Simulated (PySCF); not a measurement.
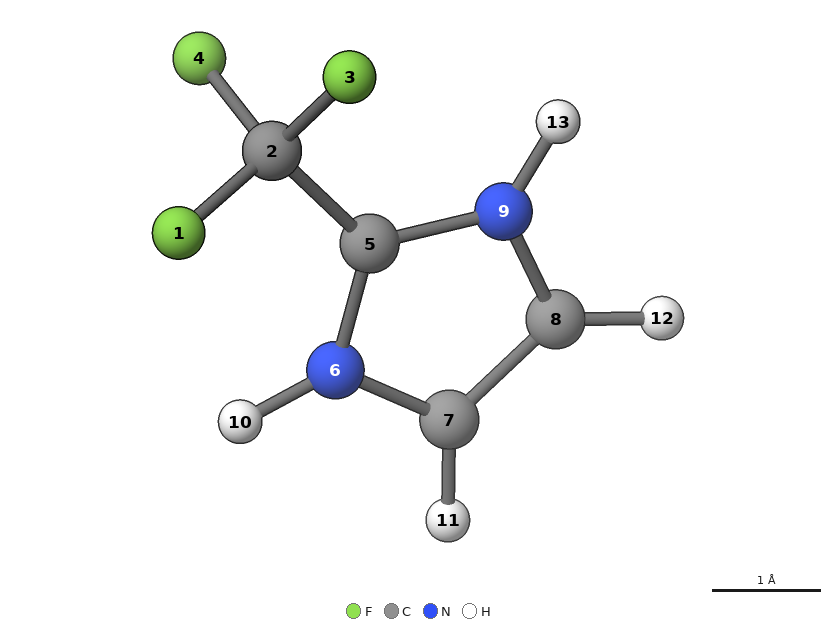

Numbered structure. State: charge +1, singlet. The computed structure is the end point of a GFN2-xTB optimisation. No frequency run is at hand to confirm it as a minimum.

Which atoms are bonded, and how long are the bonds?

```csv
bond,length (Å),order
F1–C2,1.327,single
C2–F3,1.327,single
C2–F4,1.330,single
C2–C5,1.520,single
C5–N6,1.333,aromatic
C5–N9,1.333,aromatic
N6–C7,1.359,aromatic
N6–H10,1.016,single
C7–C8,1.366,aromatic
C7–H11,1.073,single
C8–N9,1.359,aromatic
C8–H12,1.073,single
N9–H13,1.016,single
```

The PBE0/pcSseg-1 NMR shielding run behind this (13 atoms in its input) took 22 s of wall time on one thread (processor not recorded).
